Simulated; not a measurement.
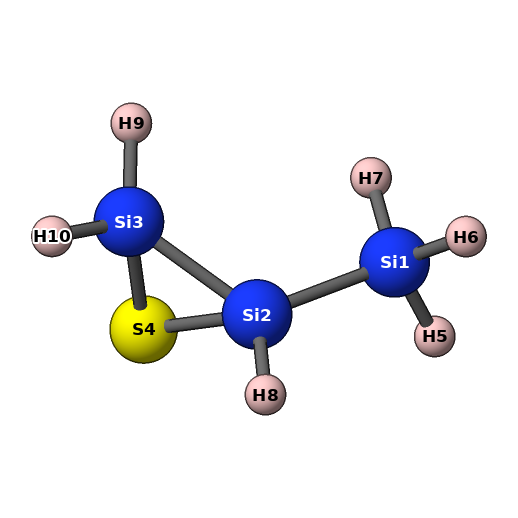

The questions are on Mulliken charges. The computed structure is the end point of a PBE-D4/def2-SVP optimisation. No frequency run is at hand to confirm it as a minimum. Method: RKS PBE-D4/def2-SVP.

**Which atom carries the highest charge (most positive or least negative)?**

Si3 (0.21 e).

**And the lowest?**

S4 (−0.29 e).

List the Mulliken charges.

```csv
atom,value (e)
Si1,0.16
Si2,0.04
Si3,0.21
S4,−0.29
H5,−0.03
H6,−0.04
H7,−0.03
H8,0.00
H9,−0.02
H10,−0.02
```

Mulliken values depend strongly on the basis set and can even reverse the polarity of a bond.

Timing: the run behind this (10 atoms in its input) took 17 s on 2 threads of Arm Neoverse V1. The host was shared, so the time is rough. The program was a development build.
